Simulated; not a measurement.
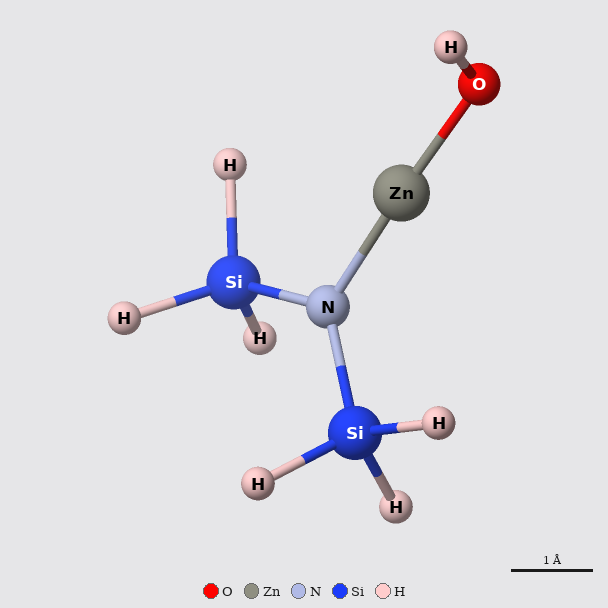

The structure as it stands in the input.

Input:

```yaml
crystal:
  periodic: [false, false, false]
  atoms:
    - {symbol: O, position_ang: [0.104152, 3.377118, 0.746336]}
    - {symbol: Zn, position_ang: [0.036450, 1.657946, 0.347134]}
    - {symbol: N, position_ang: [0.046851, -0.135649, 0.026357]}
    - {symbol: Si, position_ang: [-1.109642, -1.118376, 0.844087]}
    - {symbol: Si, position_ang: [1.195860, -0.757838, -1.098197]}
    - {symbol: H, position_ang: [-0.443277, 3.947448, 0.204034]}
    - {symbol: H, position_ang: [-1.999563, -1.838532, -0.110397]}
    - {symbol: H, position_ang: [-0.460076, -2.142331, 1.710067]}
    - {symbol: H, position_ang: [-1.954334, -0.241225, 1.704485]}
    - {symbol: H, position_ang: [2.003022, 0.377651, -1.629581]}
    - {symbol: H, position_ang: [0.534821, -1.443159, -2.244890]}
    - {symbol: H, position_ang: [2.122636, -1.738154, -0.465436]}
basis:
  gaussian: {orbitals: def2-SVP}
hamiltonian: {xc: {name: r2SCAN}, dispersion: d3bj}
md: {timestep: 1 fs, n_steps: 30, ensemble: nvt_langevin, temperature: 1000, initial_velocities: maxwell_boltzmann, friction: 0.01, seed: 609}
```

It was started with:

```sh
dft run in.yaml --threads 4 --pin off --events-out ev --progress --plain --max-ram 11315MiB
```

Output (its end):

```
mean field -67808.72926858 eV, -2491.9248382128 hartree, gradient 1.8e-5 eV, S^2 0.000000; 1 other end points of the search recorded, 0 dependent functions left out
the calculation of the forces begins
reference -67808.72928516 eV, -2491.9248388221 hartree; 40, 40 occupied and 90, 90 virtual orbitals, 1471 factors
md step    30: t =    30.00 fs  T =  1117.6 K  F+E_penalty+E_count = -67808.81578317 eV  E_kin = 1.733503 eV  (30 SCF iters, 3 dispersion substeps)
Total energy: -67808.81579975 eV, -2491.9280181746 hartree
Atom 0 at     0.192599     3.361838     0.837432 Å, force    -0.614218     1.289284     0.182437 eV/Å
Atom 1 at     0.214257     1.723548     0.245149 Å, force    -0.848140    -0.339573     0.089585 eV/Å
Atom 2 at    -0.130425    -0.025299    -0.158458 Å, force     2.301307    -0.422151    -1.433203 eV/Å
Atom 3 at    -1.051645    -1.047859     0.830915 Å, force    -2.051575    -0.315129     0.888506 eV/Å
Atom 4 at     1.097234    -0.948483    -1.137614 Å, force    -0.726215     0.121954     1.273295 eV/Å
Atom 5 at    -0.621677     3.929141     0.823840 Å, force     1.060631    -1.030617    -0.145510 eV/Å
Atom 6 at    -2.196953    -1.696694     0.137364 Å, force    -0.060450    -0.173505    -0.489975 eV/Å
Atom 7 at    -0.396849    -2.228664     1.460340 Å, force     0.411176     0.182416     0.225654 eV/Å
Atom 8 at    -1.857342    -0.230880     1.817185 Å, force     0.487224    -0.011492     0.167621 eV/Å
Atom 9 at     2.373059    -0.173277    -1.100324 Å, force    -0.029846     0.150395    -0.522521 eV/Å
Atom 10 at     0.569317    -1.435359    -2.445738 Å, force     0.158726     0.395929    -0.203588 eV/Å
Atom 11 at     1.446056    -2.228061    -0.416738 Å, force    -0.088620     0.152490    -0.032302 eV/Å
Dipole moment:     0.086873     0.237729    -0.220512 e Å
```

Self-consistency was reached.

The run behind this (12 atoms in its input) took 33 s of wall time on 4 threads of AMD EPYC 9R45. The host was shared, and the program was a development build.
